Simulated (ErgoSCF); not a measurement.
# BH2 (boron dihydride): a first try and a second

Aim: a single-point energy of BH2 (boron dihydride) at UBPW91(Ergo)/6-311G.

Program for the calculation: ErgoSCF 3.8.

6 further runs of the same task are left out: 4 that didn't finish, 2 set aside as unsound or not needed.

### 1 Starting point

The species is BH2 (3 atoms), meant as a doublet with charge 0. SMILES: `[BH2]`. The shape is that of a GFN2-xTB optimisation.

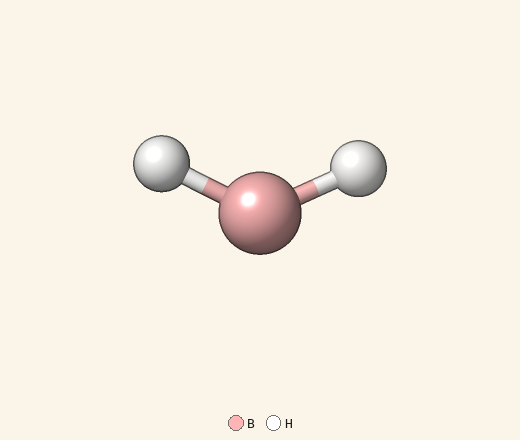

Viewed from a chosen angle; boron pink, hydrogen white.

### 2 The input as first written

File ergo.in:

```
set_nthreads("env")
molecule_inline
B      0.49669561    -0.31412917     0.24309437
H      0.52916111     1.86198495     0.49318072
H     -1.02585672    -1.54785577    -0.73629399
EOF
XC.type = "LMG"
scf.max_number_of_iterations = 3
charge = 0
spin_polarization = 1
tmpdir = "."
scf.use_diagonalization = 1
basis = "6-311G"
scf.output_mulliken_pop = 1
run "BPW91"
```

Run with:

```sh
$ ergo ergo.in
```

What it wrote:

```text
INMA ERGO version 3.8
INMA reading input from file ergo.in
INMA B (charge=5.0) 0.496696 -0.314129 0.243094
INMA H (charge=1.0) 0.529161 1.861985 0.493181
INMA H (charge=1.0) -1.025857 -1.547856 -0.736294
INMA  type := LMG
INMA  max_number_of_iterations := 3
INMA  charge := 0
INMA  spin_polarization := 1
INMA  use_diagonalization := 1
INMA  basis := 6-311G
INMA Basis really set to 6-311G
INMA  output_mulliken_pop := 1
INMA running BPW91
INDF      This is a DFT calculation of type: BPW91
INDF Weighted mixed functional:
INDF                     PW91c:    1.00000
INDF                     Becke:    1.00000
INDF                    Slater:    1.00000
INMA Running BPW91
INSC SCF_general constructor, number of basis functions: 19
INSC Min internuclear distance:      2.19068 a.u.  =      1.15926 Angstrom
INSC Max internuclear distance:      3.94420 a.u.  =      2.08718 Angstrom
INSC Euclidean norm of overlap matrix =          4.27704452264  (acc 1.49e-08)
INSC Euclidean norm of invCholFactor after truncation =          7.10309537261
INSC Beginning of SCF cycle 1
INDF Grid for charge 5: 57 radial points, 5550 total, r=9.958585
INDF Grid for charge 1: 41 radial points, 3034 total, r=9.027606
INDF Generating LMG grid Radint = 5e-09 AngInt: [ 6 29 ]
INDF Grid pruned from 11618 to 11504 grid points.
INDF Electrons:   6.9999580  -6e-06:  U-xc energy -2.972949 (serial)
INSC nuclearEnergy, energy_2el, energy = 4.818244, 8.744642, -13.994660
INSC Energy   1 =        -13.99465972567
INSC maxabs FDS-SDF (alpha) is     1.23
INSC maxabs FDS-SDF (beta ) is    0.915
INDE E_HOMO =         -0.57690024111
INDE E_LUMO =         -0.55693878491
INDE E_HOMO =         -0.67291282721
INDE E_LUMO =         -0.53526769090
INSC <S2>_exact =   0.750, <S2> =          0.75024654452
INSC Beginning of SCF cycle 2
INDF Electrons:   6.9999937  -9e-07:  U-xc energy -5.441578 (serial)
INSC nuclearEnergy, energy_2el, energy = 4.818244, 15.986734, -24.954704
INSC Energy   2 =        -24.95470376284
INSC maxabs FDS-SDF (alpha) is    0.478
INSC maxabs FDS-SDF (beta ) is    0.455
INSC using DIIS to get combined Fock matrix, number of iters used for DIIS:  2
INDE E_HOMO =          0.00304158199
INDE E_LUMO =          0.03405716290
INDE E_HOMO =         -0.23175384441
INDE E_LUMO =          0.05414466853
INSC <S2>_exact =   0.750, <S2> =          0.75100173428
INSC Beginning of SCF cycle 3
INDF Electrons:   6.9999683  -5e-06:  U-xc energy -4.570186 (serial)
INSC nuclearEnergy, energy_2el, energy = 4.818244, 11.075826, -25.725875
INSC Energy   3 =        -25.72587454110  ( diff     -0.771170778256373 )
INSC maxabs FDS-SDF (alpha) is    0.153
INSC maxabs FDS-SDF (beta ) is    0.125
TISC Main SCF loop took      0.08 usr cpu s       0.00 sys cpu s       0.08 wall s
INSC SCF: dipole_moment_x [atomic units] =       0.28384091
INSC SCF: dipole_moment_y [atomic units] =      -0.17945090
INSC SCF: dipole_moment_z [atomic units] =       0.13905300
INSC Sum of Mulliken charges (electrons):       7.0000000
INSC Mulliken charge of atom 0 =       1.0593664
INSC Mulliken charge of atom 1 =      -0.5296626
INSC Mulliken charge of atom 2 =      -0.5297038
INSC Sum of Mulliken atomic charges:       0.0000000
INSC Mulliken spin density of atom 0 =       1.0781692
INSC Mulliken spin density of atom 1 =      -0.0390863
INSC Mulliken spin density of atom 2 =      -0.0390829
INSC Sum of Mulliken atomic spin densities:       1.0000000
```

On the terminal:

```text
Inline main molecule with 3 atoms.
```

Run time: 0.36 s. Hardware: 1 thread of Arm Neoverse V2, shared host.

### 3 What went wrong

The run stopped without converging.

The fault: the iteration cap is too low for convergence. To mend it: raise the iteration cap from 3.

### 4 Try two

File job.ego:

```
set_nthreads(1)
molecule_inline
B  0.49669561 -0.31412917 0.24309437
H  0.52916111 1.86198495 0.49318072
H  -1.02585672 -1.54785577 -0.73629399
EOF
scf.use_diagonalization = 1
scf.output_mulliken_pop = 1
XC.type = "LMG"
tmpdir = "."
spin_polarization = 1
scf.max_number_of_iterations = 80
basis = "6-311G"
run "BPW91"
```

Run with:

```sh
$ ergo job.ego
```

What it wrote:

```text
[...]
INDF Weighted mixed functional:
[...]
INSC Energy   1 =        -13.99465972567
[...]
INDE E_LUMO =         -0.08560066921
[...]
INSC Energy  10 =        -25.92551669215  ( diff     -0.000000000018208 )
[...]
RESC CONVERGED after  10 iterations.
RESC FINAL ENERGY:        -25.92551669215
RESC FINAL <S2> =          0.75205044444
[...]
INSC SCF: dipole_moment_x [atomic units] =      -0.13558974
INSC SCF: dipole_moment_y [atomic units] =       0.08577943
INSC SCF: dipole_moment_z [atomic units] =      -0.06635865
[...]
```

It took 0.54 s on 1 thread of Arm Neoverse V2, shared host.

### 5 Outcome

At UBPW91(Ergo)/6-311G:

```
     quantity         value
 total energy  -25.92552 Eh
dipole moment        0.44 D
         ⟨S²⟩         0.752
```
